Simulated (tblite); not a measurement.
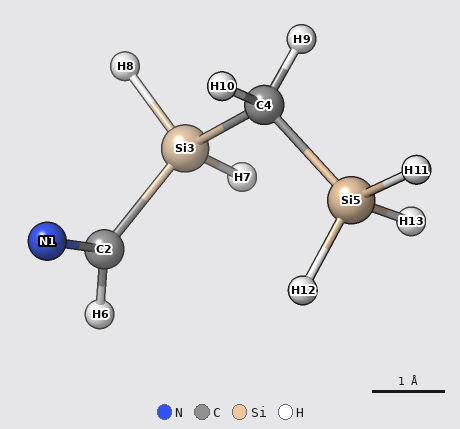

C2H8NSi2 (multiplicity 2), before the relaxation. Style: ball-and-stick. Shown at a tilt.

The calculation used GFN2-xTB geometry optimisation, gas phase in tblite 0.8.0.

```xyz
13

N    -2.5722   -1.2726   -0.0373
C    -2.0863   -0.1034   -0.7697
Si   -0.7482    0.9485   -0.0128
C     0.7076    0.0262    0.6035
Si    1.5767   -0.6824   -0.8467
H    -2.5024    0.1332   -1.7508
H    -0.3326    1.9945   -0.9933
H    -1.3295    1.7116    1.1288
H     1.3796    0.6819    1.1702
H     0.3942   -0.7754    1.3044
H     2.7553   -1.4624   -0.4082
H     0.6935   -1.5950   -1.6258
H     2.0599    0.3957   -1.7447
```

### What does the optimiser find from here?

The atom that moves furthest after the best rigid fit is N1 (1.15 Å). By element the largest moves are N 1.15 Å, H 0.99 Å, Si 0.17 Å, C 0.07 Å. Some distances before and after: N1–C2 1.463 → 1.207 Å, C2–Si3 1.863 → 1.958 Å, C4–Si5 1.833 → 1.911 Å, Si3–C4 1.830 → 1.887 Å. Among the angles between lasting bonds that change: Si3–C2–H6 121.1° → 110.7°, Si3–C4–Si5 107.8° → 115.5°, N1–C2–H6 119.8° → 126.5°. Among other motions, groups turn about C2–Si3 by about 60°. Over 124 geometry steps the energy falls by 42.8 kcal/mol.

History of the run:

| step | E − E(0), kcal/mol |
| --- | --- |
| 0 | 0.00 |
| 1 | -38.55 |
| 2 | -39.58 |
| 3 | -40.17 |
| 4 | -40.37 |
| 5 | -41.15 |
| 6 | -41.28 |
| 7 | -41.40 |
| 8 | -41.51 |
| 9 | -41.62 |
| 10 | -41.70 |
| 16 | -41.88 |
| 22 | -41.97 |
| 28 | -42.03 |
| 34 | -42.05 |
| 40 | -42.05 |
| 46 | -42.07 |
| 52 | -42.09 |
| 58 | -42.14 |
| 64 | -42.19 |
| 70 | -42.28 |
| 76 | -42.35 |
| 82 | -42.44 |
| 88 | -42.57 |
| 94 | -42.67 |
| 100 | -42.70 |
| 106 | -42.72 |
| 112 | -42.74 |
| 118 | -42.78 |
| 124 | -42.78 |

Final geometry:

```xyz
13

N    -1.8861   -1.2993   -0.9553
C    -2.1118   -0.1306   -0.7547
Si   -0.7882    1.0846    0.0219
C     0.7182    0.0851    0.5616
Si    1.6307   -0.8465   -0.8358
H    -3.0448    0.3986   -0.9693
H    -0.5085    2.0601   -1.0366
H    -1.4991    1.7313    1.1344
H     1.4219    0.7500    1.0639
H     0.4042   -0.6476    1.3056
H     2.7611   -1.5623   -0.2315
H     0.7339   -1.7711   -1.5118
H     2.1642    0.1481   -1.7748
```

The end point in the same view:

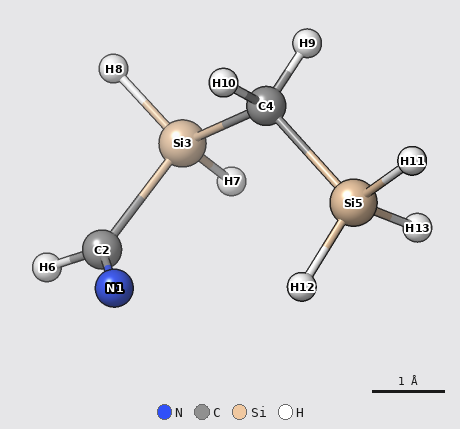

The GFN2-xTB geometry optimisation behind this (13 atoms in its input) needed 1 s (wall time) on one thread of Arm Neoverse N1, with a peak memory of 0.18 GiB. The host was shared with other jobs, which can slow a run.
